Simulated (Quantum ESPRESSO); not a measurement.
**NaLaMnMoO₆: band-structure run (part 1 of 3)**

System: NaLaMnMoO₆ (10 atoms in the cell).
Method: Kohn-Sham DFT of a periodic cell, PBEsol, SG15 PBE 1.2 (Quantum ESPRESSO 7.5).

The structure was built on a prototype by a generator; it need not be a known phase. The run did not end well.

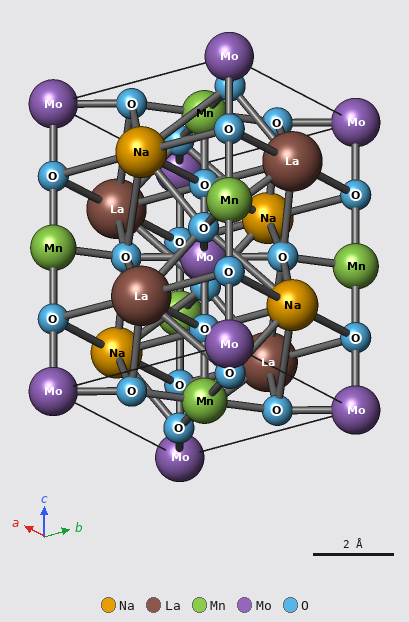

**Figure 1.** The input geometry (ball-and-stick view of the cell 2 times as large as that of the calculation, set on its symmetry axes, seen at an oblique angle). An atom can appear more than once, as a periodic image.

The input
```
&CONTROL
  calculation = 'scf'
  prefix = 'pwscf'
  outdir = './tmp'
  pseudo_dir = './pseudo'
  tprnfor = .true.
  tstress = .true.
  disk_io = 'low'
/
&SYSTEM
  ibrav = 0
  celldm(1) = 8
  nat = 10
  ntyp = 5
  ecutwfc = 88
  nbnd = 58
  input_dft = 'pbesol'
  occupations = 'smearing'
  smearing = 'fd'
  degauss = 0.00367493
  nspin = 2
  starting_magnetization(1) = 0
  starting_magnetization(2) = 0
  starting_magnetization(3) = 0.2667
  starting_magnetization(4) = 0.0714
  starting_magnetization(5) = 0
/
&ELECTRONS
  conv_thr = 2d-09
  electron_maxstep = 120
  mixing_beta = 0.3
/
ATOMIC_SPECIES
Na    22.9898 Na_ONCV_PBE-1.2.upf
La   138.9055 La_ONCV_PBE-1.2.upf
Mn    54.9380 Mn_ONCV_PBE-1.2.upf
Mo    95.9500 Mo_ONCV_PBE-1.2.upf
O     15.9990 O_ONCV_PBE-1.2.upf
CELL_PARAMETERS alat
 -0.6432013567236   0.6432013567236   0.9209792862553
  0.6432013567236  -0.6432013567236   0.9209792862553
  0.6432013567236   0.6432013567236  -0.9209792862553
ATOMIC_POSITIONS crystal
Na     0.2500000000    0.7500000000    0.5000000000
La     0.7500000000    0.2500000000    0.5000000000
Mn     0.5000000000    0.5000000000    0.0000000000
Mo     0.0000000000    0.0000000000    0.0000000000
O      0.2076600000    0.2960700000    0.5037100000
O      0.2960500000    0.7923400000    0.0884100000
O      0.7923600000    0.7039500000    0.4962900000
O      0.7039300000    0.2076400000    0.9115900000
O      0.2519400000    0.2519400000    0.0000000000
O      0.7480600000    0.7480600000    0.0000000000
K_POINTS automatic
4 4 4 0 0 0
```

File bands_first_try.in
```
&CONTROL
  calculation = 'bands'
  prefix = 'pwscf'
  outdir = './tmp'
  pseudo_dir = './pseudo'
  disk_io = 'low'
  verbosity = 'high'
/
&SYSTEM
  ibrav = 0
  celldm(1) = 8
  nat = 10
  ntyp = 5
  ecutwfc = 88
  nbnd = 58
  input_dft = 'pbesol'
  occupations = 'smearing'
  smearing = 'fd'
  degauss = 0.00367493
  nspin = 2
  starting_magnetization(1) = 0
  starting_magnetization(2) = 0
  starting_magnetization(3) = 0.2667
  starting_magnetization(4) = 0.0714
  starting_magnetization(5) = 0
/
&ELECTRONS
  conv_thr = 1d-08
  electron_maxstep = 120
  mixing_beta = 0.3
  diago_full_acc = .true.
  startingwfc = 'random'
/
ATOMIC_SPECIES
Na    22.9898 Na_ONCV_PBE-1.2.upf
La   138.9055 La_ONCV_PBE-1.2.upf
Mn    54.9380 Mn_ONCV_PBE-1.2.upf
Mo    95.9500 Mo_ONCV_PBE-1.2.upf
O     15.9990 O_ONCV_PBE-1.2.upf
CELL_PARAMETERS alat
 -0.6432013567236   0.6432013567236   0.9209792862553
  0.6432013567236  -0.6432013567236   0.9209792862553
  0.6432013567236   0.6432013567236  -0.9209792862553
ATOMIC_POSITIONS crystal
Na     0.2500000000    0.7500000000    0.5000000000
La     0.7500000000    0.2500000000    0.5000000000
Mn     0.5000000000    0.5000000000    0.0000000000
Mo     0.0000000000    0.0000000000    0.0000000000
O      0.2076600000    0.2960700000    0.5037100000
O      0.2960500000    0.7923400000    0.0884100000
O      0.7923600000    0.7039500000    0.4962900000
O      0.7039300000    0.2076400000    0.9115900000
O      0.2519400000    0.2519400000    0.0000000000
O      0.7480600000    0.7480600000    0.0000000000
K_POINTS crystal
60
 0.0000000000  0.0000000000  0.0000000000 1
 0.0000000000  0.0000000000  0.0714285714 1
 0.0000000000  0.0000000000  0.1428571429 1
 0.0000000000  0.0000000000  0.2142857143 1
 0.0000000000  0.0000000000  0.2857142857 1
 0.0000000000  0.0000000000  0.3571428571 1
 0.0000000000  0.0000000000  0.4285714286 1
 0.0000000000  0.0000000000  0.5000000000 1
-0.0812910865  0.0812910865  0.5000000000 1
-0.1625821730  0.1625821730  0.5000000000 1
-0.2438732594  0.2438732594  0.5000000000 1
-0.3079049446  0.3079049446  0.4359683149 1
-0.3719366297  0.3719366297  0.3719366297 1
-0.3254445510  0.3254445510  0.3254445510 1
-0.2789524723  0.2789524723  0.2789524723 1
-0.2324603936  0.2324603936  0.2324603936 1
-0.1859683149  0.1859683149  0.1859683149 1
-0.1394762361  0.1394762361  0.1394762361 1
-0.0929841574  0.0929841574  0.0929841574 1
-0.0464920787  0.0464920787  0.0464920787 1
 0.0000000000  0.0000000000  0.0000000000 1
 0.0625000000  0.0625000000 -0.0625000000 1
 0.1250000000  0.1250000000 -0.1250000000 1
 0.1875000000  0.1875000000 -0.1875000000 1
 0.2500000000  0.2500000000 -0.2500000000 1
 0.3125000000  0.3125000000 -0.3125000000 1
 0.3750000000  0.3750000000 -0.3750000000 1
 0.4375000000  0.4375000000 -0.4375000000 1
 0.5000000000  0.5000000000 -0.5000000000 1
 0.4359683149  0.5640316851 -0.4359683149 1
 0.3719366297  0.6280633703 -0.3719366297 1
 0.2975493038  0.6024506962 -0.2975493038 1
 0.2231619778  0.5768380222 -0.2231619778 1
 0.1487746519  0.5512253481 -0.1487746519 1
 0.0743873259  0.5256126741 -0.0743873259 1
 0.0000000000  0.5000000000  0.0000000000 1
 0.0416666667  0.4583333333  0.0416666667 1
 0.0833333333  0.4166666667  0.0833333333 1
 0.1250000000  0.3750000000  0.1250000000 1
 0.1666666667  0.3333333333  0.1666666667 1
 0.2083333333  0.2916666667  0.2083333333 1
 0.2500000000  0.2500000000  0.2500000000 1
 0.2857142857  0.2857142857  0.1794466772 1
 0.3214285714  0.3214285714  0.1088933544 1
 0.3571428571  0.3571428571  0.0383400317 1
 0.3928571429  0.3928571429 -0.0322132911 1
 0.4285714286  0.4285714286 -0.1027666139 1
 0.4642857143  0.4642857143 -0.1733199367 1
 0.5000000000  0.5000000000 -0.2438732594 1
 0.5000000000  0.5000000000 -0.2950986075 1
 0.5000000000  0.5000000000 -0.3463239557 1
 0.5000000000  0.5000000000 -0.3975493038 1
 0.5000000000  0.5000000000 -0.4487746519 1
 0.5000000000  0.5000000000 -0.5000000000 1
 0.0000000000  0.0000000000  0.5000000000 1
 0.0500000000  0.0500000000  0.4500000000 1
 0.1000000000  0.1000000000  0.4000000000 1
 0.1500000000  0.1500000000  0.3500000000 1
 0.2000000000  0.2000000000  0.3000000000 1
 0.2500000000  0.2500000000  0.2500000000 1
```

File bands.in
```
&CONTROL
  calculation = 'bands'
  prefix = 'pwscf'
  outdir = './tmp'
  pseudo_dir = './pseudo'
  disk_io = 'low'
  verbosity = 'high'
/
&SYSTEM
  ibrav = 0
  celldm(1) = 8
  nat = 10
  ntyp = 5
  ecutwfc = 88
  nbnd = 58
  input_dft = 'pbesol'
  occupations = 'smearing'
  smearing = 'fd'
  degauss = 0.00367493
  nspin = 2
  starting_magnetization(1) = 0
  starting_magnetization(2) = 0
  starting_magnetization(3) = 0.2667
  starting_magnetization(4) = 0.0714
  starting_magnetization(5) = 0
/
&ELECTRONS
  conv_thr = 1d-08
  electron_maxstep = 120
  mixing_beta = 0.3
  diago_full_acc = .true.
/
ATOMIC_SPECIES
Na    22.9898 Na_ONCV_PBE-1.2.upf
La   138.9055 La_ONCV_PBE-1.2.upf
Mn    54.9380 Mn_ONCV_PBE-1.2.upf
Mo    95.9500 Mo_ONCV_PBE-1.2.upf
O     15.9990 O_ONCV_PBE-1.2.upf
CELL_PARAMETERS alat
 -0.6432013567236   0.6432013567236   0.9209792862553
  0.6432013567236  -0.6432013567236   0.9209792862553
  0.6432013567236   0.6432013567236  -0.9209792862553
ATOMIC_POSITIONS crystal
Na     0.2500000000    0.7500000000    0.5000000000
La     0.7500000000    0.2500000000    0.5000000000
Mn     0.5000000000    0.5000000000    0.0000000000
Mo     0.0000000000    0.0000000000    0.0000000000
O      0.2076600000    0.2960700000    0.5037100000
O      0.2960500000    0.7923400000    0.0884100000
O      0.7923600000    0.7039500000    0.4962900000
O      0.7039300000    0.2076400000    0.9115900000
O      0.2519400000    0.2519400000    0.0000000000
O      0.7480600000    0.7480600000    0.0000000000
K_POINTS crystal
60
 0.0000000000  0.0000000000  0.0000000000 1
 0.0000000000  0.0000000000  0.0714285714 1
 0.0000000000  0.0000000000  0.1428571429 1
 0.0000000000  0.0000000000  0.2142857143 1
 0.0000000000  0.0000000000  0.2857142857 1
 0.0000000000  0.0000000000  0.3571428571 1
 0.0000000000  0.0000000000  0.4285714286 1
 0.0000000000  0.0000000000  0.5000000000 1
-0.0812910865  0.0812910865  0.5000000000 1
-0.1625821730  0.1625821730  0.5000000000 1
-0.2438732594  0.2438732594  0.5000000000 1
-0.3079049446  0.3079049446  0.4359683149 1
-0.3719366297  0.3719366297  0.3719366297 1
-0.3254445510  0.3254445510  0.3254445510 1
-0.2789524723  0.2789524723  0.2789524723 1
-0.2324603936  0.2324603936  0.2324603936 1
-0.1859683149  0.1859683149  0.1859683149 1
-0.1394762361  0.1394762361  0.1394762361 1
-0.0929841574  0.0929841574  0.0929841574 1
-0.0464920787  0.0464920787  0.0464920787 1
 0.0000000000  0.0000000000  0.0000000000 1
 0.0625000000  0.0625000000 -0.0625000000 1
 0.1250000000  0.1250000000 -0.1250000000 1
 0.1875000000  0.1875000000 -0.1875000000 1
 0.2500000000  0.2500000000 -0.2500000000 1
 0.3125000000  0.3125000000 -0.3125000000 1
 0.3750000000  0.3750000000 -0.3750000000 1
 0.4375000000  0.4375000000 -0.4375000000 1
 0.5000000000  0.5000000000 -0.5000000000 1
 0.4359683149  0.5640316851 -0.4359683149 1
 0.3719366297  0.6280633703 -0.3719366297 1
 0.2975493038  0.6024506962 -0.2975493038 1
 0.2231619778  0.5768380222 -0.2231619778 1
 0.1487746519  0.5512253481 -0.1487746519 1
 0.0743873259  0.5256126741 -0.0743873259 1
 0.0000000000  0.5000000000  0.0000000000 1
 0.0416666667  0.4583333333  0.0416666667 1
 0.0833333333  0.4166666667  0.0833333333 1
 0.1250000000  0.3750000000  0.1250000000 1
 0.1666666667  0.3333333333  0.1666666667 1
 0.2083333333  0.2916666667  0.2083333333 1
 0.2500000000  0.2500000000  0.2500000000 1
 0.2857142857  0.2857142857  0.1794466772 1
 0.3214285714  0.3214285714  0.1088933544 1
 0.3571428571  0.3571428571  0.0383400317 1
 0.3928571429  0.3928571429 -0.0322132911 1
 0.4285714286  0.4285714286 -0.1027666139 1
 0.4642857143  0.4642857143 -0.1733199367 1
 0.5000000000  0.5000000000 -0.2438732594 1
 0.5000000000  0.5000000000 -0.2950986075 1
 0.5000000000  0.5000000000 -0.3463239557 1
 0.5000000000  0.5000000000 -0.3975493038 1
 0.5000000000  0.5000000000 -0.4487746519 1
 0.5000000000  0.5000000000 -0.5000000000 1
 0.0000000000  0.0000000000  0.5000000000 1
 0.0500000000  0.0500000000  0.4500000000 1
 0.1000000000  0.1000000000  0.4000000000 1
 0.1500000000  0.1500000000  0.3500000000 1
 0.2000000000  0.2000000000  0.3000000000 1
 0.2500000000  0.2500000000  0.2500000000 1
```

Run on 4 threads of Arm Neoverse V1, 112 GiB of memory available, shared host.

Launched with:
```bash
OMP_NUM_THREADS=1 mpirun -n 4 pw.x -nk 2 -in pw.in > pw.out
OMP_NUM_THREADS=1 mpirun -n 4 pw.x -nk 4 -in bands_first_try.in > bands_first_try.out
OMP_NUM_THREADS=1 mpirun -n 4 pw.x -nk 4 -in bands.in > bands.out
```

Log
```
This program is part of the open-source Quantum ESPRESSO suite
     for quantum simulation of materials; please cite
         "P. Giannozzi et al., J. Phys.:Condens. Matter 21 395502 (2009);
         "P. Giannozzi et al., J. Phys.:Condens. Matter 29 465901 (2017);
         "P. Giannozzi et al., J. Chem. Phys. 152 154105 (2020);
          URL
     in publications or presentations arising from this work. More details at

     IMPORTANT: XC functional enforced from input :
     Exchange-correlation= PBESOL
                           (   1   4  10   8   0   0   0)
     Any further DFT definition will be discarded
     Please, verify this is what you really want

     Message from routine setup:
     using ibrav=0 with symmetry is DISCOURAGED, use correct ibrav instead

     K-points division:     npool     =       2
     Subspace diagonalization in iterative solution of the eigenvalue problem:
     a serial algorithm will be used

     --------------------
     sticks:   dense  smooth     PW     G-vecs:    dense   smooth      PW
     Min        1497    1497    455                43482    43482    7254
     Max        1498    1498    456                43483    43483    7255
     Sum        2995    2995    911                86965    86965   14509

     Using Slab Decomposition

     bravais-lattice index     =            0
     lattice parameter (alat)  =       8.0000  a.u.
     unit-cell volume          =     780.3218 (a.u.)^3
     number of atoms/cell      =           10
     number of atomic types    =            5
     number of electrons       =        85.00
     number of Kohn-Sham states=           58
     kinetic-energy cutoff     =      88.0000  Ry
     charge density cutoff     =     352.0000  Ry
     scf convergence threshold =      2.0E-09
     mixing beta               =       0.3000
     number of iterations used =            8  plain     mixing
     Exchange-correlation= PBESOL
                           (   1   4  10   8   0   0   0)

     celldm(1)=   8.000000  celldm(2)=   0.000000  celldm(3)=   0.000000
     celldm(4)=   0.000000  celldm(5)=   0.000000  celldm(6)=   0.000000

     crystal axes: (cart. coord. in units of alat)
               a(1) = (  -0.643201   0.643201   0.920979 )
               a(2) = (   0.643201  -0.643201   0.920979 )
               a(3) = (   0.643201   0.643201  -0.920979 )

     reciprocal axes: (cart. coord. in units 2 pi/alat)
               b(1) = ( -0.000000  0.777362  0.542900 )
               b(2) = (  0.777362 -0.000000  0.542900 )
               b(3) = (  0.777362  0.777362  0.000000 )

     PseudoPot. # 1 for Na read from file:
     Na_ONCV_PBE-1.2.upf
     Pseudo is Norm-conserving, Zval =  9.0
     Generated using ONCVPSP code by D. R. Hamann
     Using radial grid of  602 points,  4 beta functions with:
                l(1) =   0
                l(2) =   0
                l(3) =   1
                l(4) =   1

     PseudoPot. # 2 for La read from file:
     La_ONCV_PBE-1.2.upf
     Pseudo is Norm-conserving, Zval = 11.0
     Generated using ONCVPSP code by D. R. Hamann
     Using radial grid of  602 points,  8 beta functions with:
                l(1) =   0
                l(2) =   0
                l(3) =   1
                l(4) =   1
                l(5) =   2
                l(6) =   2
                l(7) =   3
                l(8) =   3

     PseudoPot. # 3 for Mn read from file:
     Mn_ONCV_PBE-1.2.upf
     Pseudo is Norm-conserving, Zval = 15.0
     Generated using ONCVPSP code by D. R. Hamann
     Using radial grid of  602 points,  6 beta functions with:
                l(1) =   0
                l(2) =   0
                l(3) =   1
                l(4) =   1
                l(5) =   2
                l(6) =   2

     PseudoPot. # 4 for Mo read from file:
     Mo_ONCV_PBE-1.2.upf
     Pseudo is Norm-conserving, Zval = 14.0
     Generated using ONCVPSP code by D. R. Hamann
     Using radial grid of  602 points,  6 beta functions with:
                l(1) =   0
                l(2) =   0
                l(3) =   1
                l(4) =   1
                l(5) =   2
                l(6) =   2

     PseudoPot. # 5 for O  read from file:
     O_ONCV_PBE-1.2.upf
     Pseudo is Norm-conserving, Zval =  6.0
     Generated using ONCVPSP code by D. R. Hamann
     Using radial grid of  602 points,  4 beta functions with:
                l(1) =   0
                l(2) =   0
                l(3) =   1
                l(4) =   1

     atomic species   valence    mass     pseudopotential
     Na                9.00    22.98980     Na( 1.00)
     La               11.00   138.90550     La( 1.00)
     Mn               15.00    54.93800     Mn( 1.00)
     Mo               14.00    95.95000     Mo( 1.00)
     O                 6.00    15.99900     O ( 1.00)

     Starting magnetic structure
     atomic species   magnetization
     Na              0.000
     La              0.000
     Mn              0.267
     Mo              0.071
     O               0.000

      4 Sym. Ops. (no inversion) found

   Cartesian axes

     site n.     atom                  positions (alat units)
         1        Na     tau(   1) = (   0.6432014  -0.0000000   0.4604896  )
         2        La     tau(   2) = (   0.0000000   0.6432014   0.4604896  )
         3        Mn     tau(   3) = (   0.0000000   0.0000000   0.9209793  )
         4        Mo     tau(   4) = (   0.0000000   0.0000000   0.0000000  )
         5        O      tau(   5) = (   0.3808524   0.2671215   0.0000184  )
         6        O      tau(   6) = (   0.3760798  -0.2623490   0.9209609  )
         7        O      tau(   7) = (   0.2623490   0.3760798   0.9209977  )
         8        O      tau(   8) = (   0.2671215   0.9055503  -0.0000184  )
         9        O      tau(   9) = (   0.0000000  -0.0000000   0.4640630  )
        10        O      tau(  10) = (   0.0000000  -0.0000000   1.3778955  )
```

The PBEsol band structure behind this (10 atoms in its input) lasted 4.4 min of wall time on 4 MPI ranks of Arm Neoverse V1. The machine was shared, so the time is rough.
